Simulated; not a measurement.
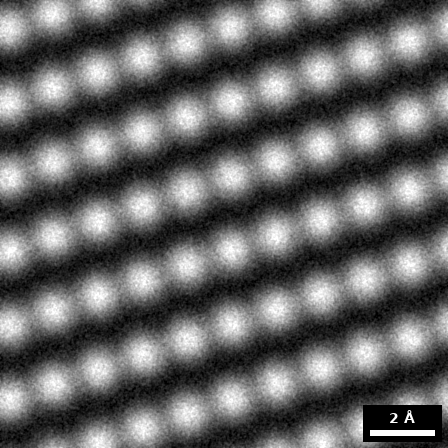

Dark-field STEM-like image of AcS. The image is simulated as a sum over atoms of Z^1.7, blurred by a 1.04 Å probe (no channelling). The probe carries 25 % of its weight in a tail 2.5 times as wide. The display is stretched by a gamma of 0.8; percentages refer to the linear signal. Shot noise was added.

What two-dimensional lattice does the image show, and how large is its cell?

The pattern repeats on a centred rectangular net of 1.5 × 4.4 Å.

What is the plane group of the image?

c2mm: perpendicular mirror lines on a centred net, with further twofold points between them.

How many columns does the smallest repeating cell hold, and how many levels of brightness?

1 column in the primitive cell of 3.2 Å², all of one brightness.

The crystal is AcS (Fm-3m, No. 225) seen along [221]. Atomic positions: the geometry given to an electronic-structure calculation, possibly off equilibrium; the starting structure was generated, so it need not be a known form of this composition.

Run time: the PBEsol single point behind this (2 atoms in its input) took 2.4 s of wall time on 4 threads (processor not recorded). The program was a development build.
